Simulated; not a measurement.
# 1T-CaF2 monolayer in a perpendicular field, part 2 of 2

Aim: how the 1T-CaF2 monolayer screens a field along its normal, and what the field does to its bands. A positive field points along +c.

Plane-wave DFT, PBE-D3(BJ), built-in PAW.

So far, gap on the k-mesh (eV): step 2 (relaxation) 7.14.

## 3. Atoms held, field 0

A sawtooth potential applies the field, turning back in the middle of the vacuum. With the dipole correction the typed value is the field outside the slab. The induced dipole is small, so the SCF threshold is tight.

The cell differs from the one that the last finished run ended in (c 34.638 → 19.926 Å).

The input, input.yaml:

```yaml
crystal:
  lattice:
    - [3.591621386, 0.0, 0.0]
    - [-1.795810693, 3.110435361, 0.0]
    - [0.0, 0.0, 19.9262751601]
  atoms:
    - { symbol: F, position: [0.6666666667, 0.3333333333, 0.4516649463] }
    - { symbol: Ca, position: [0.0, 0.0, 0.5] }
    - { symbol: F, position: [0.3333333333, 0.6666666667, 0.5483350537] }
kpoints:
  mp_grid: { grid: [18, 18, 1] }
  band_path:
    path: [[0, 0, 0], [0.5, 0, 0], [0.33333333, 0.33333333, 0], [0, 0, 0]]
    npoints: 16
hamiltonian:
  xc: pbe
  dispersion: d3bj
scf:
  occupations: { method: fermi_dirac, width: 0.02585 }
  convergence: { dr2_threshold: 1.0e-10 }
efield:
  axis: 3
  dipole_correction: true
  ramp_position: 0.97
  ramp_width: 0.06
  amplitude: 0
output:
  dos: { projected: true, e_range: [-6, 5] }
  write_potential: true
  write_density: true
  volumetric_format: npy
  elf: true
```

Started as:

```sh
> dft run input.yaml --threads 2 --pin off --max-ram 3072MiB --backend cpu --events-out ev --progress --plain --runs-dir out
```

Numbers of over 12 decimals in the logs are rounded to 6 here.

The log of the run:

```text
[...]
Crystal: 3 atoms, lattice volume = 222.607 Å³
Basis set: ecut = 420 eV, 4267 PW (Γ)
Bands: 16, of which v1, the nominal top of the filled ones, is band 12 counted from 1 (11 counted from 0)
Symmetry: 6 space group operations
k-points: 37 of 324 (time reversal used)
[...]
SCF iter   1: F=—  HF=-3439.623626 eV  |F-HF|=—  |Δ(HF+E_count)|=         —  Δρ=6.62e-4  dr2=3.42e-3  ethr=1.77e-3  p=0.000 e·Å  D=5.61e-14 V/Å  ΔV_dip=-0.00 eV  dr2_dipole=6.47e-10  V_vac-E_F(+/−)=4.94/4.94 eV  ⟨swp⟩=11.0  Hψ=4847  notcnv=0
efield: sawtooth ramp at fractional position 0.9700 (set: `efield.ramp_position`, or a place that a band, a saddle search or an elastic batch's reference lends), width 0.0600; the density the first Hamiltonian is built on has a dipole p = 0.000 e·Å; the dipole correction subtracts the counter field D = 5.61e-14 V/Å, which shifts the + side's vacuum level by -0.00 eV against the − side's; the planar-averaged density in the ramp window peaks in size at 1.9e-6 e/Å³
[...]
SCF iter   2: F=—  HF=-3439.623750 eV  |F-HF|=—  |Δ(HF+E_count)|=   1.24e-4  Δρ=7.42e-4  dr2=1.12e-3  ethr=1.42e-5  p=-0.000 e·Å  D=-1.62e-5 V/Å  ΔV_dip=0.00 eV  dr2_dipole=1.63e-9  V_vac-E_F(+/−)=5.08/5.08 eV  ⟨swp⟩=2.7  Hψ=1355  notcnv=0
[...]
SCF iter   9: F=-3439.624202 eV  HF=-3439.624202 eV  |F-HF|=9.55e-12  |Δ(HF+E_count)|=  1.56e-10  Δρ=6.22e-8  dr2=7.45e-12  ethr=1.00e-12  p=0.000 e·Å  D=2.72e-7 V/Å  ΔV_dip=-0.00 eV  dr2_dipole=2.94e-13  V_vac-E_F(+/−)=5.23/5.23 eV  ⟨swp⟩=5.3  Hψ=2030  notcnv=0
SCF 1 converged in 9 iterations: F = -3439.624202 eV  dr2 = 7.45e-12
[...]
NSCF: frozen V_eff on 49 k-points
efield: sawtooth ramp at fractional position 0.9700 (kept from the solve that this one continues, or follows in the run), width 0.0600; the density the first Hamiltonian is built on has a dipole p = 0.000 e·Å; the dipole correction subtracts the counter field D = 2.72e-7 V/Å, which shifts the + side's vacuum level by -0.00 eV against the − side's; the planar-averaged density in the ramp window peaks in size at 3.7e-8 e/Å³
[...]
SCF converged after 9 iterations
Free energy (F): -3439.624202 eV
[...]
Internal energy: -3439.624202 eV  (E = F + TS)
E sigma→0 (E₀):  -3439.624202 eV
Fermi energy:    -3.039357 eV
Dipole field:    D = -0.000000 V/Å  (p = -0.000001 e·Å, saw-weighted, corrected)
Work function:   Φ+ = 5.2284 eV   Φ− = 5.2284 eV
Levels:          The Fermi level and band energies are counted from a zero that moves with the ramp; work functions are not
[...]
--- Band table (eV; the first three rows and the last of 37) ---
  k-point 0: bands = [... 8 lower, -7.8153, -6.8396, -6.8276, -6.8276, 0.4787, 1.5159, 2.2267, 2.7692]
  k-point 1: bands = [... 8 lower, -7.8096, -6.8556, -6.8371, -6.8246, 0.5413, 1.5501, 2.2752, 2.7252]
  k-point 2: bands = [... 8 lower, -7.7967, -6.9275, -6.8646, -6.7862, 0.7211, 1.6507, 2.4199, 2.6375]
  k-point 36: bands = [... 8 lower, -7.7229, -6.9595, -6.9284, -6.9284, 2.3785, 2.6456, 2.6456, 4.1567]
```

It took 3 s on 2 threads of AMD EPYC 9R45, shared host; peak memory 0.52 GiB; 5.8 s of CPU time.

Reading the cycles: dr2 is the Hartree energy of the density residual (eV), the measure of convergence; HF is the Harris–Foulkes estimate of the energy, which meets the free energy F at convergence.

Numbers from this step:

| Quantity | Value |
| --- | --- |
| dipole along the normal | -5.15e-7 e·Å |
| gap along the path | 7.137 eV |
| smallest direct gap along the path | 7.306 eV |
| ionisation energy, upper face | 8.847 eV |
| electron affinity, upper face | 1.710 eV |
| gap, the smaller of path and mesh | 7.137 eV |

Running mean over a fixed 2.5 Å (it still follows the layers) of the planar mean; the ramp of the sawtooth is left out. Electron's electrostatic potential energy less the Fermi level against z:

| z (Å) | electron's electrostatic potential energy less the Fermi level (eV) |
| --- | --- |
| 3 | 5.23 |
| 4 | 5.23 |
| 5 | 5.23 |
| 6 | 5.22 |
| 7 | 5.11 |
| 8 | 2.53 |
| 9 | -2.77 |
| 10 | -6.03 |
| 11 | -2.37 |
| 12 | 2.85 |
| 13 | 5.14 |
| 14 | 5.23 |
| 15 | 5.23 |
| 16 | 5.23 |
| 17 | 5.23 |

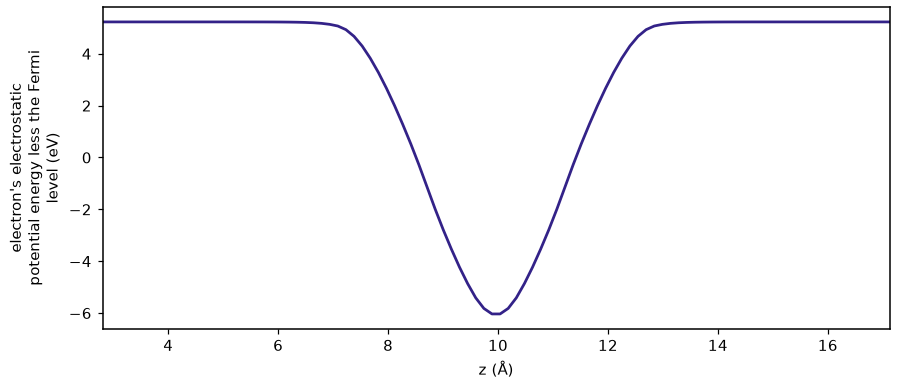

Electron's electrostatic potential energy less the Fermi level against z.

The density of states has structure finer than the step of the table below, so its rows give means over 0.5 eV, whole bins alone (the curve runs from -6 to 5 eV). Peaks (eV: height): -4.90: 14.6, -4.76: 13.5, -4.68: 20.5, -4.02: 18.5, -3.63: 24.3.

Density of states against energy, zero at the Fermi level of the run, which the smearing sets inside the gap; means over each step:

| energy (eV) | density of states (states/eV a cell) |
| --- | --- |
| -5.5 | 0 |
| -5.0 | 4.93 |
| -4.5 | 6.64 |
| -4.0 | 8.67 |
| -3.5 | 3.50 |
| -3.0 | 0 |
| -2.5 | 0 |
| -2.0 | 0 |
| -1.5 | 0 |
| -1.0 | 0 |
| -0.5 | 0 |
| 0.0 | 0 |
| 0.5 | 0 |
| 1.0 | 0 |
| 1.5 | 0 |
| 2.0 | 0 |
| 2.5 | 0 |
| 3.0 | 0 |
| 3.5 | 0.162 |
| 4.0 | 0.428 |
| 4.5 | 0.807 |

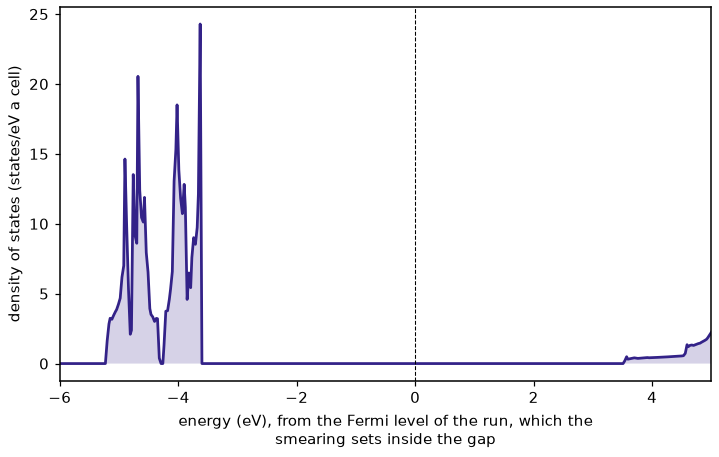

Density of states, plotted against energy.

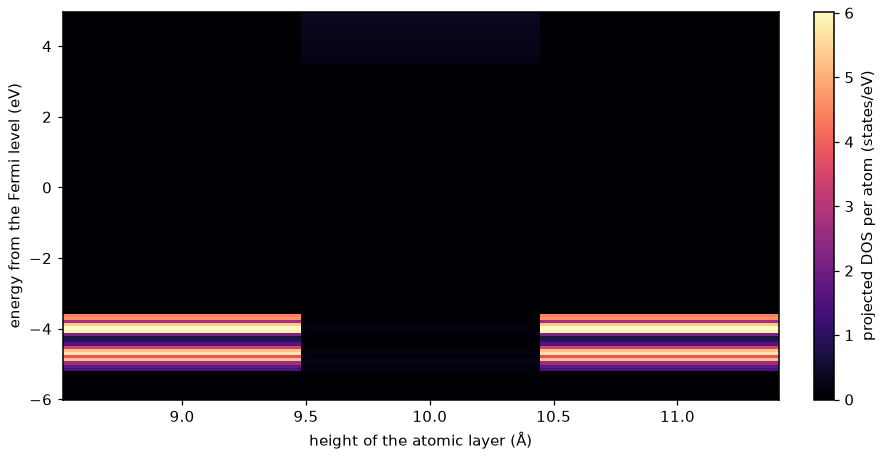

Projected DOS per atom over height of the atomic layer and energy from the Fermi level. Layers: F Ca F from below.

Electronic bands along the path, in eV, zero at the Fermi level of the run, which the smearing sets inside the gap:

| point | band 9 | band 10 | band 11 | band 12 | band 13 | band 14 | band 15 | band 16 |
| --- | --- | --- | --- | --- | --- | --- | --- | --- |
| Γ | -4.78 | -3.80 | -3.79 | -3.79 | 3.52 | 4.56 | 5.27 | 5.81 |
| M | -4.37 | -4.22 | -3.86 | -3.76 | 5.05 | 5.43 | 6.68 | 6.76 |
| K | -4.68 | -3.92 | -3.89 | -3.89 | 5.42 | 5.68 | 5.68 | 7.20 |
| Γ | -4.78 | -3.80 | -3.79 | -3.79 | 3.52 | 4.56 | 5.27 | 5.81 |

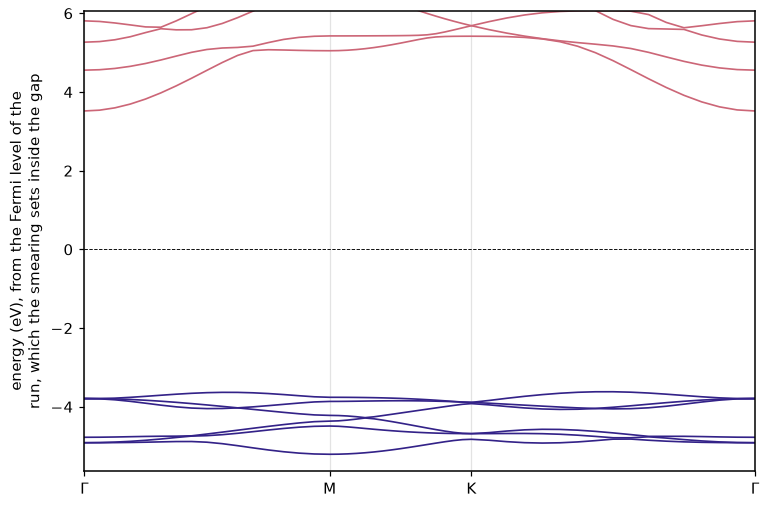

Electronic bands along the path; lines of filled and empty bands in two colours.

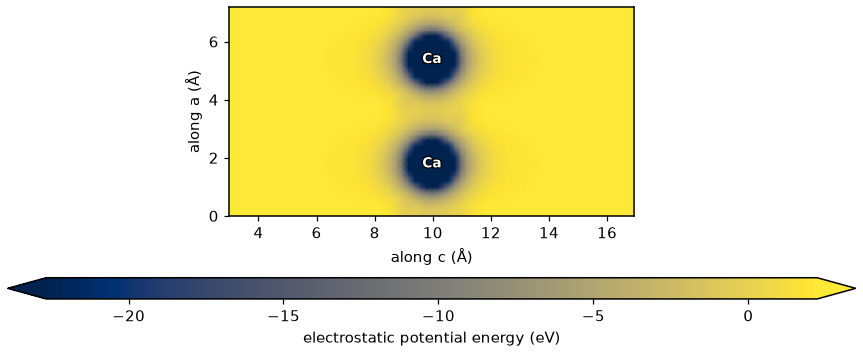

Electrostatic potential energy in the ca plane at fractional y = 0.000, with atoms of Ca within 0.2 Å of it. With pseudopotentials it is smooth inside the atoms' cores, unlike the true potential. The map starts off the cell's origin, so that atoms lie inside it. The far vacuum is left out of the map.

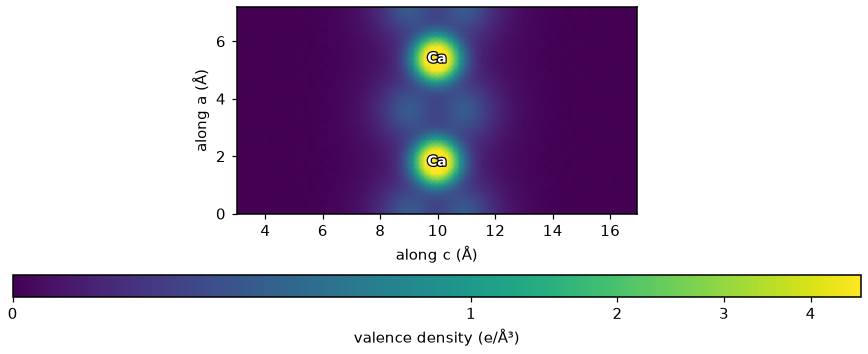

Valence density in the ca plane at fractional y = 0.000, with atoms of Ca within 0.2 Å of it. It is the smooth field of the valence electrons, not physical close to the nuclei. The map starts off the cell's origin, so that atoms lie inside it. The colour scale is stretched toward low values. The far vacuum is left out of the map.

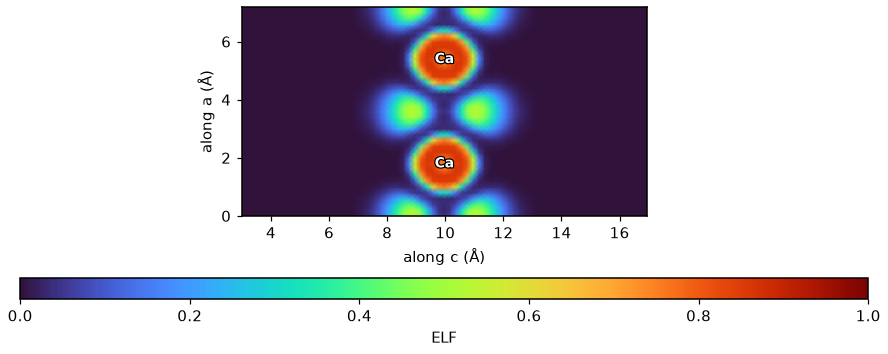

ELF in the ca plane at fractional y = 0.000, with atoms of Ca within 0.2 Å of it. It is the smooth field of the valence electrons, not physical close to the nuclei. The map starts off the cell's origin, so that atoms lie inside it. The far vacuum is left out of the map.

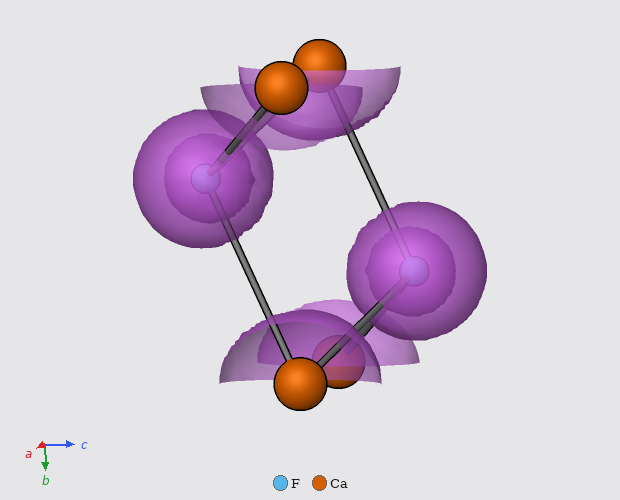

Surface of ELF = 0.79.

The gap is 7.14 eV, with the valence edge 8.85 eV and the conduction edge 1.71 eV under the upper vacuum level.

## 4. Atoms held, field 0.1 V/Å

input.yaml: that of step 3 with these lines changed.

```diff
@@ -25,5 +25,4 @@
   ramp_width: 0.06
-  amplitude: 0
+  amplitude: 0.1
 output:
-  dos: { projected: true, e_range: [-6, 5] }
   write_potential: true
@@ -31,2 +30 @@
   volumetric_format: npy
-  elf: true
```

The log of the run:

```text
[...]
Crystal: 3 atoms, lattice volume = 222.607 Å³
Basis set: ecut = 420 eV, 4267 PW (Γ)
Bands: 16, of which v1, the nominal top of the filled ones, is band 12 counted from 1 (11 counted from 0)
Symmetry: 6 space group operations
k-points: 37 of 324 (time reversal used)
[...]
--- Band table (eV; the first three rows and the last of 37) ---
  k-point 0: bands = [... 8 lower, -7.8175, -6.8381, -6.8265, -6.8265, 0.4571, 1.4837, 2.0325, 2.7689]
  k-point 1: bands = [... 8 lower, -7.8118, -6.8545, -6.8360, -6.8231, 0.5191, 1.5212, 2.0759, 2.7325]
  k-point 2: bands = [... 8 lower, -7.7987, -6.9263, -6.8634, -6.7848, 0.6969, 1.6310, 2.2036, 2.6557]
  k-point 36: bands = [... 8 lower, -7.7022, -6.9580, -6.9522, -6.9024, 2.3773, 2.6314, 2.6588, 4.1465]
[key lines of the parts left out:]
SCF converged after 11 iterations
Free energy (F): -3439.624849 eV
Fermi energy:    -3.049490 eV
Dipole field:    D = 0.010518 V/Å  (p = 0.012940 e·Å, saw-weighted, corrected)
```

The job ended after 3.1 s (2 threads; peak memory 0.51 GiB).

The dipole is 0.0129 e·Å, and the gap 7.114 eV.

## 5. Single point, field -0.1 V/Å

input.yaml: that of step 4 with these lines changed.

```diff
@@ -25,3 +25,3 @@
   ramp_width: 0.06
-  amplitude: 0.1
+  amplitude: -0.1
 output:
```

The log of the run:

```text
[...]
Crystal: 3 atoms, lattice volume = 222.607 Å³
Basis set: ecut = 420 eV, 4267 PW (Γ)
Bands: 16, of which v1, the nominal top of the filled ones, is band 12 counted from 1 (11 counted from 0)
Symmetry: 6 space group operations
k-points: 37 of 324 (time reversal used)
[...]
--- Band table (eV; the first three rows and the last of 37) ---
  k-point 0: bands = [... 8 lower, -7.8175, -6.8381, -6.8265, -6.8265, 0.4571, 1.4837, 2.0325, 2.7689]
  k-point 1: bands = [... 8 lower, -7.8118, -6.8545, -6.8360, -6.8231, 0.5191, 1.5212, 2.0759, 2.7325]
  k-point 2: bands = [... 8 lower, -7.7987, -6.9263, -6.8634, -6.7848, 0.6969, 1.6310, 2.2036, 2.6557]
  k-point 36: bands = [... 8 lower, -7.7022, -6.9580, -6.9522, -6.9024, 2.3773, 2.6314, 2.6588, 4.1465]
[key lines of the parts left out:]
SCF converged after 11 iterations
Free energy (F): -3439.624849 eV
Fermi energy:    -3.049490 eV
Dipole field:    D = -0.010519 V/Å  (p = -0.012940 e·Å, saw-weighted, corrected)
```

Run time: 3.1 s. Hardware: 2 threads; peak memory 0.51 GiB; 6 s of CPU time.

The dipole is -0.0129 e·Å, and the gap 7.114 eV.

## 6. Response, atoms held

This step: plane-wave DFT, PBE-D3(BJ), built-in PAW; response to a field along the normal, atoms held.

The dipoles give the slope, and the difference of two potentials shows where the field is screened.

Numbers from this step:

```
equivalent conductor thickness p/(ε₀AE) : 2.096 Å
distance between the outer atoms        : 1.926 Å
```

Table of dipole of the cell by applied field:

| applied field (V/Å) | dipole of the cell (e·Å) |
| --- | --- |
| -0.1000 | -0.0129 |
| 0.0000 | -5.1e-7 |
| 0.1000 | 0.0129 |

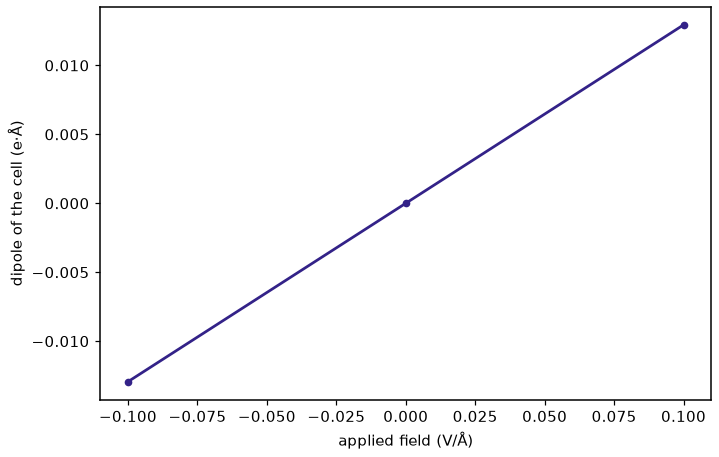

Dipole of the cell, plotted against applied field.

Local field over the applied field, running mean. From the potentials at -0.1 and 0.1 V/Å; running mean over 2.5 Å. The local field over applied field by z:

| z (Å) | local field over applied field |
| --- | --- |
| 5 | 1.000 |
| 6 | 0.995 |
| 7 | 0.944 |
| 8 | 0.762 |
| 9 | 0.526 |
| 10 | 0.416 |
| 11 | 0.542 |
| 12 | 0.779 |
| 13 | 0.953 |
| 14 | 0.996 |
| 15 | 1.000 |

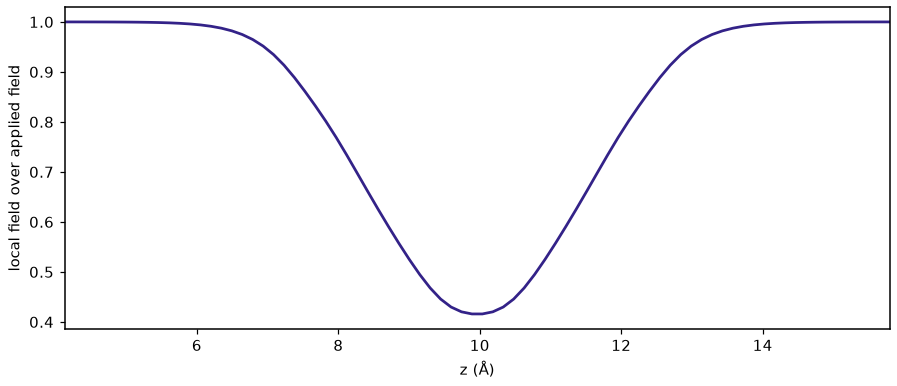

Local field over applied field against z.

The induced electron density oscillates, so the rows of the table below give means over windows of 1 Å about each position, cut where the curve ends. Its maxima inside the range that stand out by 2 % of the span (Å: e/Å³ per V/Å): 8.4: 0.00268, 9.2: 0.00175, 10.2: 1.2e-4, 11.1: -6.8e-4. Its minima: 8.9: 6.8e-4, 9.7: -1.2e-4, 10.8: -0.00175, 11.5: -0.00268.

Electrons, planar mean, per unit field. The induced electron density by z; means over each step:

| z (Å) | induced electron density (e/Å³ per V/Å) |
| --- | --- |
| 5 | 1.6e-6 |
| 6 | 2.5e-5 |
| 7 | 3.1e-4 |
| 8 | 0.00187 |
| 9 | 0.00129 |
| 10 | -3.9e-5 |
| 11 | -0.00143 |
| 12 | -0.00174 |
| 13 | -2.6e-4 |
| 14 | -2.1e-5 |
| 15 | -1.3e-6 |

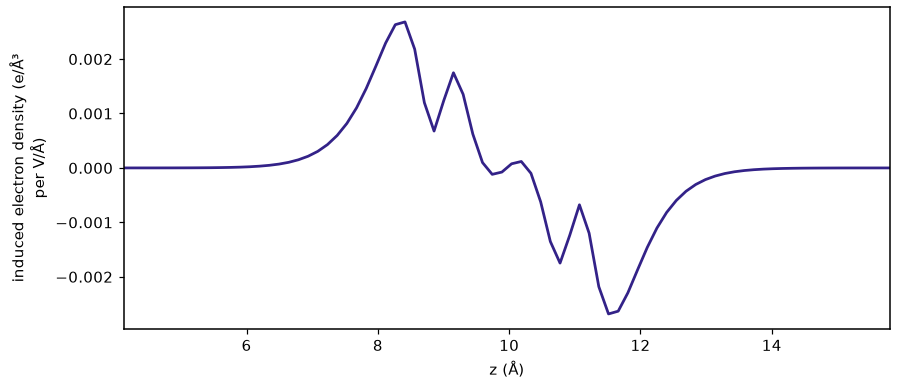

Induced electron density against z.

The smaller of the gaps on the path and on the k-mesh, counted as 0 under 0.03 eV; in a wide-gap layer a fall can come from a state in the tilted vacuum. The gap by applied field:

| applied field (V/Å) | gap (eV) |
| --- | --- |
| -0.1000 | 7.11 |
| 0.0000 | 7.14 |
| 0.1000 | 7.11 |

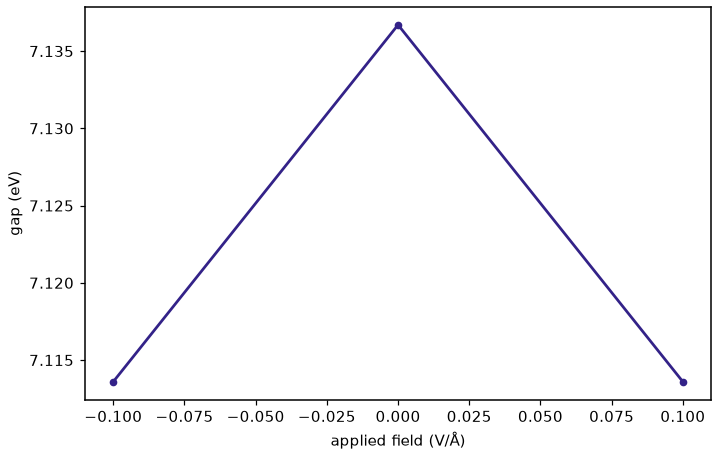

Gap against applied field.

By hand: between -0.1 and 0.1 V/Å the dipole changes by 0.02588 e·Å, a slope of 0.1294 e·Å²/V. A perfect conductor of thickness t has p = ε₀AEt, so t = 180.95 × 0.1294 / 11.172 = 2.10 Å (e/ε₀ = 180.95 V·Å, A in Å²).

The induced dipole is that of a conductor 2.10 Å thick.

## 7. Outcome

```
gap without field                          : 7.14 eV
ionisation energy, upper face              : 8.85 eV
electron affinity, upper face              : 1.71 eV
equivalent conductor thickness, atoms held : 2.10 Å
```

What this shows: The induced dipole equals that of a perfect conductor 2.10 Å thick, while the outer atoms lie 1.93 Å apart; an out-of-plane ε follows only once a thickness t is chosen, by 1 − 1/ε = 2.10 Å / t. The gap goes from 7.14 eV to 7.11 eV at -0.1 V/Å. Semilocal functionals give gaps that are too small, and excitons are not included.

[Logs are printed without paths, hosts, clocks, repeated set-up lines and the standing remarks that a program may print on its own settings, such as how far it seeks lower states.]

[Hosts, paths, dates, database ids (printed as entryN), source tags and the programs' standing remarks are cut or masked in the printed files.]

[Maps of the electrostatic potential energy from the program leave out the sawtooth potential of an applied field or a dipole correction, so their vacuum need not be flat; planar profiles and work functions include it.]
